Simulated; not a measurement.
## Geometry relaxation of BN (part 1 of 2)

- system: BN (F-43m, 2 atoms in the cell)
- method: DFT, PBE, PAW with the program's default frozen-core files, scalar-relativistic, no spin polarisation

The structure was built on a prototype by a generator; it need not be a known phase. It belongs to a series of runs on one base structure; here: bulk cell relaxed.

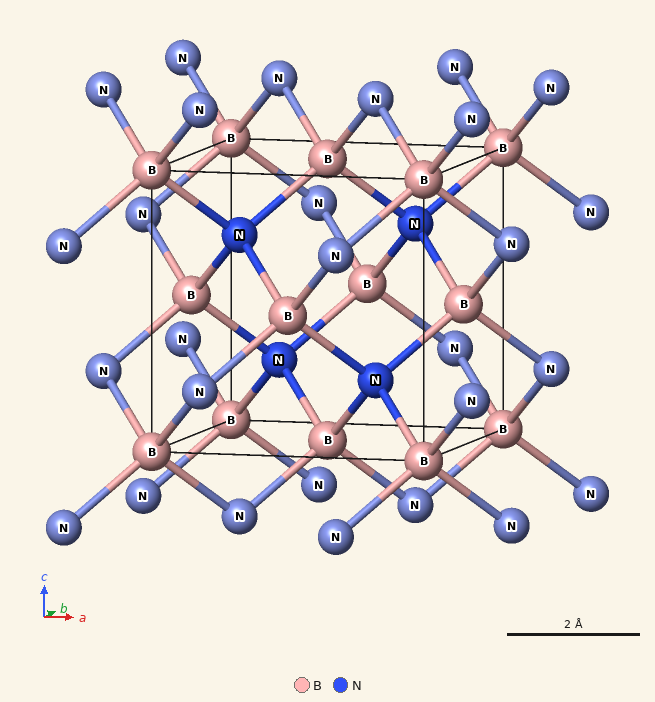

The structure as given in the input (ball-and-stick view of the cell 4 times as large as that of the calculation, set on its symmetry axes, seen slightly off an axis; neighbours outside the cell are drawn fainter).

**The input**
```yaml
crystal:
  lattice:
    - [0.0, 2.15443469, 2.15443469]
    - [2.15443469, 0.0, 2.15443469]
    - [2.15443469, 2.15443469, 0.0]
  atoms:
    - { symbol: B, position: [0.0, 0.0, 0.0] }
    - { symbol: "N", position: [0.25, 0.25, 0.25] }
kpoints:
  mp_grid: { grid: [13, 13, 13] }
scf:
  occupations: { method: fermi_dirac, width: 0.02 }
hamiltonian:
  xc: pbe
  pseudopotentials: { kind: paw }
output:
  forces: true
  stress: true
relax:
  f_tol: 0.005
  max_steps: 40
  cell: {}
```

Launched with:
```bash
dft run input.yaml --threads 1 --pin off --max-ram 3584MiB --backend cpu --events-out ev --progress --plain --runs-dir out
```

**What the program printed**
```
Engine: dft, x86_64-unknown-linux-gnu
Pseudopotentials: kind: paw
Pseudopotential: B, paw, valence charge 3, recommended cutoff 420 eV (normal), B.paw
Pseudopotential: N, paw, valence charge 5, recommended cutoff 420 eV (normal), N.paw
Functional definition: PBE
  parameter kappa = 0.804
  parameter beta = 0.06672455060314922
  exchange = pbe_x(kappa = kappa, mu = beta*pi^2/3)
  correlation = pbe_c(beta = beta)
Crystal: 2 atoms, lattice volume = 20.000 Å³
Basis set: ecut = 420 eV, 387 PW (Γ), exchange–correlation on 48×48×48 points (8 copies of the dense FFT grid, shifted against one another)
Bands: 8, of which v1, the nominal top of the filled ones, is band 4 counted from 1 (3 counted from 0)
Symmetry: 24 space group operations
Space group: F-43m (ITA 216), of the structure as read, at distance tolerance 2.7e-5 Å
k-points: 84 of 2197 (time reversal used)
Non-local potential: B, projectors of the file, l = 0: 2, l = 1: 2, l = 2: 1
Non-local potential: N, projectors of the file, l = 0: 2, l = 1: 2, l = 2: 1
PAW form: soft (Blöchl's): semilocal exchange-correlation on the pseudo side does not see the compensation charge
PAW one-centre angular grid: B, 110 points (default); XC on 64 Gauss nodes
PAW one-centre angular grid: N, 110 points (default); XC on 64 Gauss nodes
Initial density: superposition of atomic densities (neutral atoms: chi_scale 0, normalization atom), corrected by the library's trained network
Initial wavefunctions: pseudopotential atomic-orbital guess
Functional: x = pbe(κ = 0.804, μ = 0.2195149727645171), c = pbe(β = 0.06672455060314922)
SCF iter   1: F=—  HF=-539.547597 eV  |F-HF|=—  |Δ(HF+E_count)|=         —  Δρ=1.55e-3  dr2=1.27e-4  ethr=1.77e-3  ⟨swp⟩=4.6  Hψ=4260  notcnv=0
preconditioner: auto → none  [insulator: Δε(μ)=3.124 eV  Ē_g=13.507 eV  σ=0.020 eV  W_gap=1.00  n_scr=0 (ndim 8)  ℏωp=23.5 eV  f_vac=0.000  D(μ)=0.00/eV (n_scr^D=0)  ε∞_Penn≈4.0]
SCF iter   2: F=—  HF=-539.547315 eV  |F-HF|=—  |Δ(HF+E_count)|=   2.82e-4  Δρ=7.80e-4  dr2=2.69e-5  ethr=1.59e-6  ⟨swp⟩=2.0  Hψ=1677  notcnv=0
SCF iter   3: F=—  HF=-539.547433 eV  |F-HF|=—  |Δ(HF+E_count)|=   1.18e-4  Δρ=7.93e-5  dr2=5.83e-7  ethr=3.37e-7  ⟨swp⟩=2.1  Hψ=967  notcnv=0
iter 4 did not close the SCF: its close was put off for the readings that it lacked (scf_convergence_deferred on its scf_iter line)
SCF iter   4: F=-539.547435 eV  HF=-539.547435 eV  |F-HF|=2.34e-8  |Δ(HF+E_count)|=   1.15e-6  Δρ=2.02e-5  dr2=6.36e-8  ethr=7.28e-9  ⟨swp⟩=2.5  Hψ=1031  notcnv=0
iter 5 did not close the SCF: its close was put off for the readings that it lacked (scf_convergence_deferred on its scf_iter line)
SCF iter   5: F=-539.547435 eV  HF=-539.547435 eV  |F-HF|=7.79e-10  |Δ(HF+E_count)|=   3.12e-8  Δρ=4.54e-6  dr2=2.91e-9  ethr=7.95e-10  ⟨swp⟩=2.6  Hψ=1043  notcnv=0
SCF iter   6: F=-539.547435 eV  HF=-539.547435 eV  |F-HF|=3.39e-11  |Δ(HF+E_count)|=  3.74e-10  Δρ=9.23e-7  dr2=1.11e-10  ethr=3.64e-11  ⟨swp⟩=1.9  Hψ=1849  notcnv=0
SCF 1 converged in 6 iterations: F = -539.547435 eV  dr2 = 1.11e-10
  greatest PAW one-centre occupation: 0.774 electrons in one spin orbital (limit 2), on the N atom at site 1 (counted from 0), in its partial waves of l = 0
relax step   1: F+E_penalty+E_count = -539.54743458 eV  Δ(F+E_penalty+E_count) = +0.000e0 eV  max|allowed force component| = 4.996e-16 eV/Å  Δτ_max = 0.0000 Å  P = -70.365 GPa  Ω = 20.000 Å³  (6 SCF iters, dr2 threshold 1.00e-7 eV, accepted)
Crystal: 2 atoms, lattice volume = 17.215 Å³
Basis set: ecut = 420 eV, 331 PW (Γ), exchange–correlation on 48×48×48 points (8 copies of the dense FFT grid, shifted against one another)
Initial density: handed on by an earlier stage of this run
Initial wavefunctions: those handed on with the density
iter 1 solved again at ethr=7.99e-4 eV; its pass at ethr=3.10e-3 eV (dr2=6.39e-2 eV) is discarded
SCF iter   1: F=—  HF=-540.783530 eV  |F-HF|=—  |Δ(HF+E_count)|=         —  Δρ=1.90e-2  dr2=6.40e-2  ethr=7.99e-4  ⟨swp⟩=1.0  Hψ=5290  notcnv=0
preconditioner: auto → none  [insulator: Δε(μ)=4.158 eV  Ē_g=15.160 eV  σ=0.020 eV  W_gap=1.00  n_scr=0 (ndim 8)  ℏωp=25.3 eV  f_vac=0.000  D(μ)=0.00/eV (n_scr^D=0)  ε∞_Penn≈3.8]
SCF iter   2: F=—  HF=-540.768995 eV  |F-HF|=—  |Δ(HF+E_count)|=   1.45e-2  Δρ=7.55e-3  dr2=1.07e-2  ethr=7.99e-4  ⟨swp⟩=2.0  Hψ=993  notcnv=0
SCF iter   3: F=—  HF=-540.767116 eV  |F-HF|=—  |Δ(HF+E_count)|=   1.88e-3  Δρ=8.49e-4  dr2=8.62e-5  ethr=1.33e-4  ⟨swp⟩=3.0  Hψ=1344  notcnv=0
SCF iter   4: F=—  HF=-540.767163 eV  |F-HF|=—  |Δ(HF+E_count)|=   4.68e-5  Δρ=7.05e-5  dr2=3.12e-7  ethr=1.08e-6  ⟨swp⟩=2.2  Hψ=1024  notcnv=0
iter 5 did not close the SCF: its close was put off for the readings that it lacked (scf_convergence_deferred on its scf_iter line)
SCF iter   5: F=-540.767164 eV  HF=-540.767164 eV  |F-HF|=1.13e-8  |Δ(HF+E_count)|=   6.46e-7  Δρ=7.77e-6  dr2=4.23e-9  ethr=3.90e-9  ⟨swp⟩=2.2  Hψ=960  notcnv=0
SCF iter   6: F=-540.767164 eV  HF=-540.767164 eV  |F-HF|=7.16e-12  |Δ(HF+E_count)|=   1.30e-8  Δρ=4.45e-7  dr2=2.08e-11  ethr=5.29e-11  ⟨swp⟩=1.1  Hψ=2025  notcnv=0
SCF 2 converged in 6 iterations: F = -540.767164 eV  dr2 = 2.08e-11
  greatest PAW one-centre occupation: 0.771 electrons in one spin orbital (limit 2), on the N atom at site 1 (counted from 0), in its partial waves of l = 0
relax step   2: F+E_penalty+E_count = -540.76716377 eV  Δ(F+E_penalty+E_count) = -1.220e0 eV  max|allowed force component| = 4.048e-17 eV/Å  Δτ_max = 0.0000 Å  P = -67.335 GPa  Ω = 17.215 Å³  energy of the carried Pulay correction = +1.015e-2 eV  (6 SCF iters, dr2 threshold 2.00e-7 eV, accepted)
Crystal: 2 atoms, lattice volume = 14.702 Å³
Basis set: ecut = 420 eV, 283 PW (Γ), exchange–correlation on 48×48×48 points (8 copies of the dense FFT grid, shifted against one another)
iter 1 solved again at ethr=1.10e-3 eV; its pass at ethr=3.10e-3 eV (dr2=8.77e-2 eV) is discarded
SCF iter   1: F=—  HF=-541.763187 eV  |F-HF|=—  |Δ(HF+E_count)|=         —  Δρ=2.50e-2  dr2=8.79e-2  ethr=1.10e-3  ⟨swp⟩=1.0  Hψ=5308  notcnv=0
preconditioner: auto → none  [insulator: Δε(μ)=4.448 eV  Ē_g=17.075 eV  σ=0.020 eV  W_gap=1.00  n_scr=0 (ndim 8)  ℏωp=27.4 eV  f_vac=0.000  D(μ)=0.00/eV (n_scr^D=0)  ε∞_Penn≈3.6]
SCF iter   2: F=—  HF=-541.740611 eV  |F-HF|=—  |Δ(HF+E_count)|=   2.26e-2  Δρ=9.54e-3  dr2=1.35e-2  ethr=1.10e-3  ⟨swp⟩=2.5  Hψ=1108  notcnv=0
SCF iter   3: F=—  HF=-541.737849 eV  |F-HF|=—  |Δ(HF+E_count)|=   2.76e-3  Δρ=1.15e-3  dr2=1.22e-4  ethr=1.68e-4  ⟨swp⟩=3.0  Hψ=1344  notcnv=0
SCF iter   4: F=—  HF=-541.737915 eV  |F-HF|=—  |Δ(HF+E_count)|=   6.63e-5  Δρ=1.06e-4  dr2=5.76e-7  ethr=1.52e-6  ⟨swp⟩=2.0  Hψ=1008  notcnv=0
iter 5 did not close the SCF: its close was put off for the readings that it lacked (scf_convergence_deferred on its scf_iter line)
SCF iter   5: F=-541.737916 eV  HF=-541.737916 eV  |F-HF|=1.08e-8  |Δ(HF+E_count)|=   9.28e-7  Δρ=8.34e-6  dr2=5.22e-9  ethr=7.20e-9  ⟨swp⟩=2.2  Hψ=951  notcnv=0
SCF iter   6: F=-541.737916 eV  HF=-541.737916 eV  |F-HF|=4.55e-13  |Δ(HF+E_count)|=   1.30e-8  Δρ=7.81e-7  dr2=4.66e-11  ethr=6.52e-11  ⟨swp⟩=1.2  Hψ=2031  notcnv=0
SCF 3 converged in 6 iterations: F = -541.737916 eV  dr2 = 4.66e-11
  greatest PAW one-centre occupation: 0.773 electrons in one spin orbital (limit 2), on the N atom at site 1 (counted from 0), in its partial waves of l = 0
relax step   3: F+E_penalty+E_count = -541.73791622 eV  Δ(F+E_penalty+E_count) = -9.708e-1 eV  max|allowed force component| = 2.637e-16 eV/Å  Δτ_max = 0.0000 Å  P = -52.090 GPa  Ω = 14.702 Å³  energy of the carried Pulay correction = +2.071e-2 eV  (6 SCF iters, dr2 threshold 2.00e-7 eV, accepted)
Crystal: 2 atoms, lattice volume = 12.439 Å³
Basis set: ecut = 420 eV, 259 PW (Γ), exchange–correlation on 48×48×48 points (8 copies of the dense FFT grid, shifted against one another)
iter 1 solved again at ethr=1.55e-3 eV; its pass at ethr=3.10e-3 eV (dr2=1.24e-1 eV) is discarded
SCF iter   1: F=—  HF=-542.295779 eV  |F-HF|=—  |Δ(HF+E_count)|=         —  Δρ=3.36e-2  dr2=1.24e-1  ethr=1.55e-3  ⟨swp⟩=1.0  Hψ=5537  notcnv=0
preconditioner: auto → none  [insulator: Δε(μ)=4.739 eV  Ē_g=19.320 eV  σ=0.020 eV  W_gap=1.00  n_scr=0 (ndim 8)  ℏωp=29.8 eV  f_vac=0.000  D(μ)=0.00/eV (n_scr^D=0)  ε∞_Penn≈3.4]
SCF iter   2: F=—  HF=-542.260676 eV  |F-HF|=—  |Δ(HF+E_count)|=   3.51e-2  Δρ=1.32e-2  dr2=1.64e-2  ethr=1.55e-3  ⟨swp⟩=2.6  Hψ=1289  notcnv=0
SCF iter   3: F=—  HF=-542.257248 eV  |F-HF|=—  |Δ(HF+E_count)|=   3.43e-3  Δρ=4.61e-3  dr2=2.42e-3  ethr=2.05e-4  ⟨swp⟩=3.0  Hψ=1258  notcnv=0
SCF iter   4: F=—  HF=-542.256976 eV  |F-HF|=—  |Δ(HF+E_count)|=   2.72e-4  Δρ=7.35e-4  dr2=2.50e-5  ethr=3.03e-5  ⟨swp⟩=3.0  Hψ=1342  notcnv=0
SCF iter   5: F=—  HF=-542.256996 eV  |F-HF|=—  |Δ(HF+E_count)|=   2.02e-5  Δρ=3.64e-5  dr2=8.86e-8  ethr=2.50e-9  ⟨swp⟩=3.4  Hψ=2704  notcnv=0
SCF iter   6: F=-542.256996 eV  HF=-542.256996 eV  |F-HF|=1.44e-9  |Δ(HF+E_count)|=   1.01e-8  Δρ=3.66e-6  dr2=5.06e-10  ethr=1.11e-9  ⟨swp⟩=2.1  Hψ=2327  notcnv=0
SCF 4 converged in 6 iterations: F = -542.256996 eV  dr2 = 5.06e-10
  greatest PAW one-centre occupation: 0.782 electrons in one spin orbital (limit 2), on the N atom at site 1 (counted from 0), in its partial waves of l = 0
relax step   4: F+E_penalty+E_count = -542.25699649 eV  Δ(F+E_penalty+E_count) = -5.191e-1 eV  max|allowed force component| = 9.830e-17 eV/Å  Δτ_max = 0.0000 Å  P = -14.219 GPa  Ω = 12.439 Å³  energy of the carried Pulay correction = +3.162e-2 eV  (6 SCF iters, dr2 threshold 2.00e-7 eV, accepted)
Crystal: 2 atoms, lattice volume = 11.932 Å³
iter 1 solved again at ethr=1.21e-4 eV; its pass at ethr=3.10e-3 eV (dr2=9.65e-3 eV) is discarded
SCF iter   1: F=—  HF=-542.285759 eV  |F-HF|=—  |Δ(HF+E_count)|=         —  Δρ=9.75e-3  dr2=9.83e-3  ethr=1.21e-4  ⟨swp⟩=1.0  Hψ=5388  notcnv=0
preconditioner: auto → none  [insulator: Δε(μ)=4.603 eV  Ē_g=19.877 eV  σ=0.020 eV  W_gap=1.00  n_scr=0 (ndim 8)  ℏωp=30.4 eV  f_vac=0.000  D(μ)=0.00/eV (n_scr^D=0)  ε∞_Penn≈3.3]
SCF iter   2: F=—  HF=-542.283119 eV  |F-HF|=—  |Δ(HF+E_count)|=   2.64e-3  Δρ=3.69e-3  dr2=1.21e-3  ethr=1.21e-4  ⟨swp⟩=2.6  Hψ=1291  notcnv=0
SCF iter   3: F=—  HF=-542.282884 eV  |F-HF|=—  |Δ(HF+E_count)|=   2.34e-4  Δρ=1.29e-3  dr2=1.74e-4  ethr=1.52e-5  ⟨swp⟩=3.0  Hψ=1245  notcnv=0
SCF iter   4: F=—  HF=-542.282871 eV  |F-HF|=—  |Δ(HF+E_count)|=   1.27e-5  Δρ=1.98e-4  dr2=1.65e-6  ethr=2.18e-6  ⟨swp⟩=2.0  Hψ=1008  notcnv=0
SCF iter   5: F=-542.282873 eV  HF=-542.282873 eV  |F-HF|=2.57e-9  |Δ(HF+E_count)|=   1.57e-6  Δρ=6.49e-6  dr2=2.00e-9  ethr=2.50e-9  ⟨swp⟩=4.3  Hψ=2042  notcnv=0
SCF 5 converged in 5 iterations: F = -542.282873 eV  dr2 = 2.00e-9
  greatest PAW one-centre occupation: 0.786 electrons in one spin orbital (limit 2), on the N atom at site 1 (counted from 0), in its partial waves of l = 0
relax step   5: F+E_penalty+E_count = -542.28287305 eV  Δ(F+E_penalty+E_count) = -2.588e-2 eV  max|allowed force component| = 2.498e-16 eV/Å  Δτ_max = 0.0000 Å  P = +0.023 GPa  Ω = 11.932 Å³  energy of the carried Pulay correction = +3.427e-2 eV  (5 SCF iters, dr2 threshold 2.00e-7 eV, accepted)
Basis set: ecut = 420 eV, 259 PW (Γ), exchange–correlation on 36×36×36 points (8 copies of the dense FFT grid, shifted against one another)
Initial wavefunctions: pseudopotential atomic-orbital guess (no wavefunctions were taken with the density)
iter 1 solved again at ethr=1.20e-7 eV; its pass at ethr=3.10e-3 eV (dr2=9.62e-6 eV) is discarded
SCF iter   1: F=—  HF=-542.275748 eV  |F-HF|=—  |Δ(HF+E_count)|=         —  Δρ=8.45e-4  dr2=1.00e-5  ethr=1.20e-7  ⟨swp⟩=2.1  Hψ=6073  notcnv=0
preconditioner: auto → none  [insulator: Δε(μ)=4.533 eV  Ē_g=19.865 eV  σ=0.020 eV  W_gap=1.00  n_scr=0 (ndim 8)  ℏωp=30.4 eV  f_vac=0.000  D(μ)=0.00/eV (n_scr^D=0)  ε∞_Penn≈3.3]
SCF iter   2: F=—  HF=-542.275782 eV  |F-HF|=—  |Δ(HF+E_count)|=   3.36e-5  Δρ=4.13e-4  dr2=2.38e-6  ethr=1.20e-7  ⟨swp⟩=2.5  Hψ=1038  notcnv=0
SCF iter   3: F=—  HF=-542.275794 eV  |F-HF|=—  |Δ(HF+E_count)|=   1.23e-5  Δρ=1.17e-4  dr2=7.28e-7  ethr=2.97e-8  ⟨swp⟩=2.2  Hψ=975  notcnv=0
SCF iter   4: F=—  HF=-542.275793 eV  |F-HF|=—  |Δ(HF+E_count)|=   6.22e-7  Δρ=1.32e-5  dr2=5.98e-9  ethr=9.10e-9  ⟨swp⟩=2.8  Hψ=1030  notcnv=0
SCF iter   5: F=—  HF=-542.275793 eV  |F-HF|=—  |Δ(HF+E_count)|=   8.35e-9  Δρ=1.21e-6  dr2=4.06e-11  ethr=7.47e-11  ⟨swp⟩=2.4  Hψ=978  notcnv=0
SCF iter   6: F=-542.275793 eV  HF=-542.275793 eV  |F-HF|=9.09e-13  |Δ(HF+E_count)|=  9.41e-11  Δρ=1.07e-7  dr2=2.31e-13  ethr=1.00e-12  ⟨swp⟩=5.0  Hψ=2337  notcnv=0
SCF 6 converged in 6 iterations: F = -542.275793 eV  dr2 = 2.31e-13
```

Time and hardware: the run behind this (2 atoms in its input) needed 6.4 s on one thread of Intel Xeon 6975P-C (Granite Rapids), with a peak memory of 0.34 GiB. The host was shared, and the program was a development build.
